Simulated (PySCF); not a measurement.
## Electronic structure of C₅H₁₁ClSi₂ (SMILES C=CC/C=C(\Cl)[SiH2][SiH3]) in real space

Input file:

```
{"job": {"kind": "nmr", "xc": "PBE0", "basis": "pcSseg-1"}, "charge": 0, "multiplicity": 1}
C     -3.467197     1.217716     0.328080
C     -2.343233     0.929914    -0.299589
C     -1.892906    -0.460658    -0.637743
C     -0.650981    -0.783427     0.136396
C      0.585580    -0.888877    -0.328559
Cl     0.910268    -0.673739    -2.031096
Si     2.164849    -1.206476     0.664376
Si     3.492772     0.684722     0.550345
H     -4.161392     0.450295     0.630265
H     -3.748492     2.231065     0.558872
H     -1.658254     1.715070    -0.591941
H     -1.685912    -0.526322    -1.707938
H     -2.678896    -1.174651    -0.381333
H     -0.786526    -0.911954     1.201728
H      1.714050    -1.577618     2.013005
H      2.765691    -2.408150     0.072111
H      3.935512     0.985187    -0.812569
H      2.793227     1.876435     1.041198
H      4.702036     0.530722     1.363468
```

Launched as:

```sh
OMP_NUM_THREADS=1 python probes_run.py task.json out
```

Geometry: GFN2-xTB.

These are results of PBE0/pcSseg-1, SCF density, gas phase, non-relativistic in PySCF 2.14.0, not measurements.

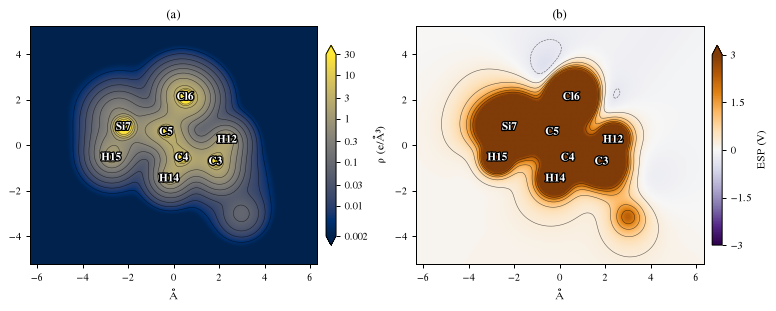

Figure 1. (a) total electron density; (b) molecular electrostatic potential on the plane of atoms C4, C5 and Cl6.

### What does the map show?

The plane passes through C, Cl, Si and H nuclei. C–C (1.33 Å): the density is about 2.3 e/Å³ at the midpoint. C–Cl (1.75 Å): ρ is about 1.4 e/Å³ halfway. C–Si (1.89 Å): the density is about 0.91 e/Å³ at the midpoint. C–H (1.09 Å): ρ at the midpoint is about 2 e/Å³. C–C (1.50 Å): the density is about 1.7 e/Å³ at the midpoint. In this plane, outside the dense part of the molecule, the potential is most negative (−0.4 V) near Cl6.

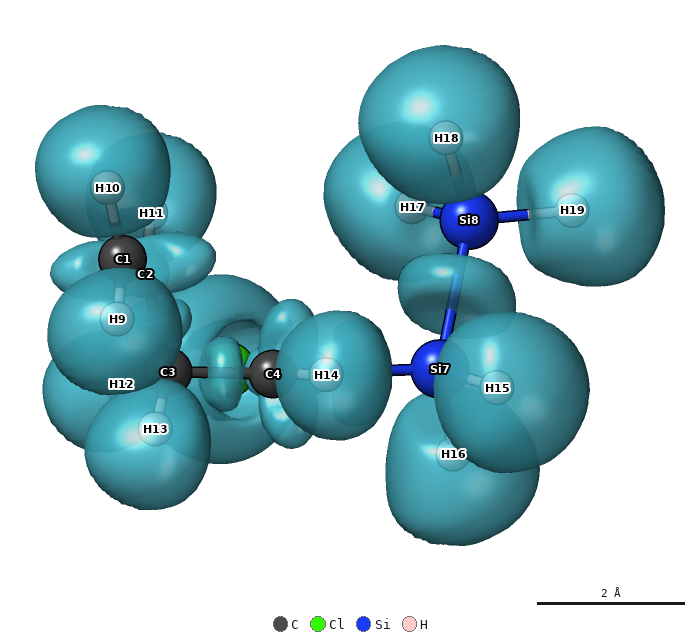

Figure 2. Isosurface of the ELF at 0.8 (cyan), seen at an oblique angle. Core shells and regions of very low density are left out.

### Describe the localisation domains.

The surface consists of four regions between bonded C–C atoms (shared pairs), one region between bonded C–Cl atoms (shared pairs), one region between bonded C–Si atoms (shared pairs), one region between bonded Si–Si atoms (shared pairs), eleven regions around hydrogen nuclei and one ring or bowl of non-bonding electrons around Cl. Along the contacts the grid gives the following. C–C (1.32 Å): the ELF peaks at about 0.90 between the atoms; a short, multiple covalent bond. C–Cl (1.75 Å): the ELF peaks at about 0.90 between the atoms; localised, covalent bonding.

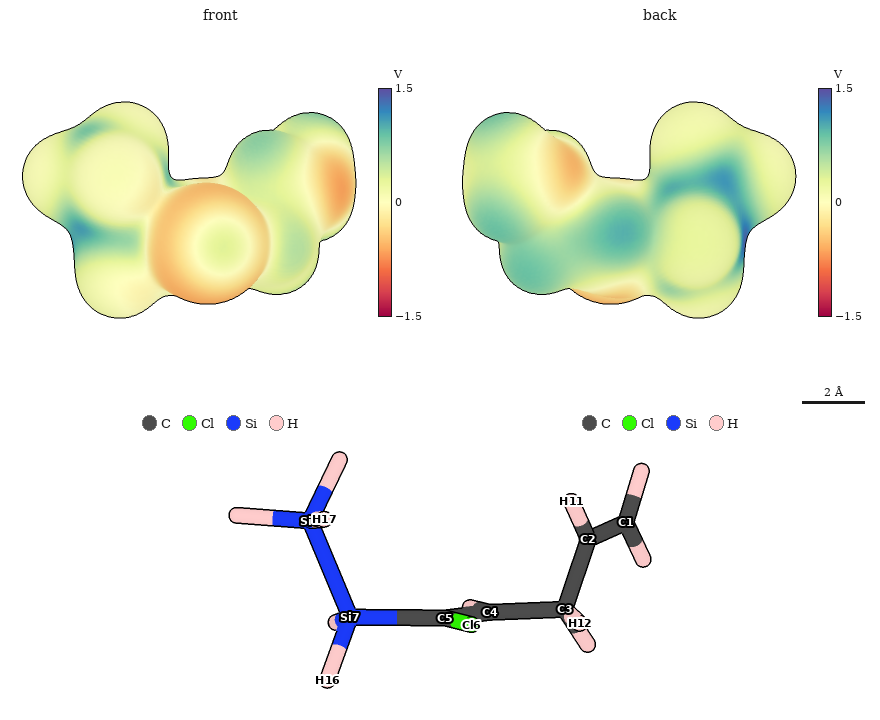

Figure 3. The molecular electrostatic potential painted on the density surface at 0.002 e/bohr³, seen from the front and from behind; the colour scale runs from red (negative) to blue (positive). The bare structure is drawn below in the same view.

### Which sites attract a positive test charge, and which a negative one?

A positive charge is drawn to the negative regions and a negative charge to the positive ones. The most negative region (about −0.6 V, or −14 kcal/mol for a unit charge) lies over C1, C2 and Cl6, the most positive (about +1.2 V, or +28 kcal/mol for a unit charge) over Si7. Cl6 shows a σ-hole: about +0.3 V, or +7 kcal/mol for a unit charge at the tip opposite its bond, against about −0.3 V on its flanks.

### How polar is the molecule by this calculation?

Its dipole moment is 1.46 D.

Cost: the PBE0/pcSseg-1 NMR shielding run behind this (19 atoms in its input) needed 57 s on one thread of Arm Neoverse V1, with a peak memory of 0.95 GiB. The host was shared with other jobs.
